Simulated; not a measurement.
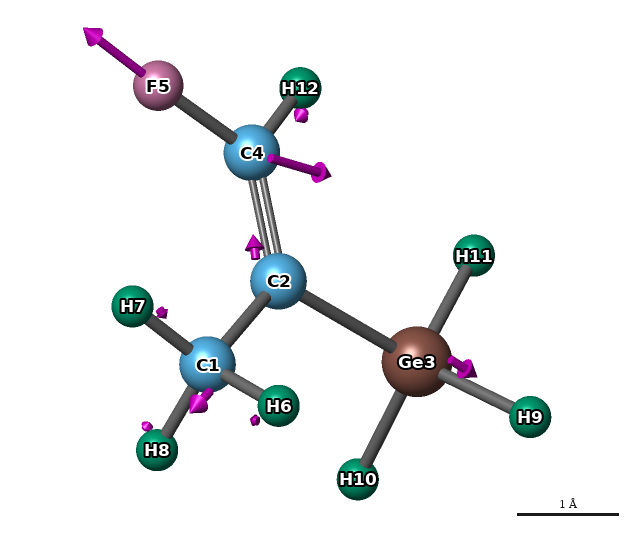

Arrows show the forces on the atoms, 2 Å of arrow for 1 eV/Å; forces under a tenth of the largest aren't drawn. Level of theory: B3LYP-D4/def2-TZVPP.

### Along which bond is the force strongest?

C4–F5, now 1.343 Å: the forces push its atoms apart, so a first step downhill lengthens it.

List the force components in the frame of the picture (x right, y up, z towards the viewer), in eV/Å.

| atom | Fx | Fy | Fz |
| --- | --- | --- | --- |
| C1 | −0.10 | −0.11 | 0.14 |
| C2 | −0.01 | 0.12 | −0.03 |
| Ge3 | 0.13 | −0.09 | −0.10 |
| C4 | 0.31 | −0.09 | −0.28 |
| F5 | −0.30 | 0.23 | 0.22 |
| H6 | −0.04 | 0.01 | −0.02 |
| H7 | 0.03 | −0.05 | −0.02 |
| H8 | 0.02 | 0.03 | 0.03 |
| H9 | 0.00 | 0.00 | 0.00 |
| H10 | 0.00 | −0.01 | 0.00 |
| H11 | 0.00 | −0.01 | 0.00 |
| H12 | −0.05 | −0.05 | 0.07 |

Timing: the B3LYP-D4/def2-TZVPP single point behind this (12 atoms in its input) took 6.5 s of wall time on 4 threads of Arm Neoverse V1. The host was shared with other jobs. The program was a development build.
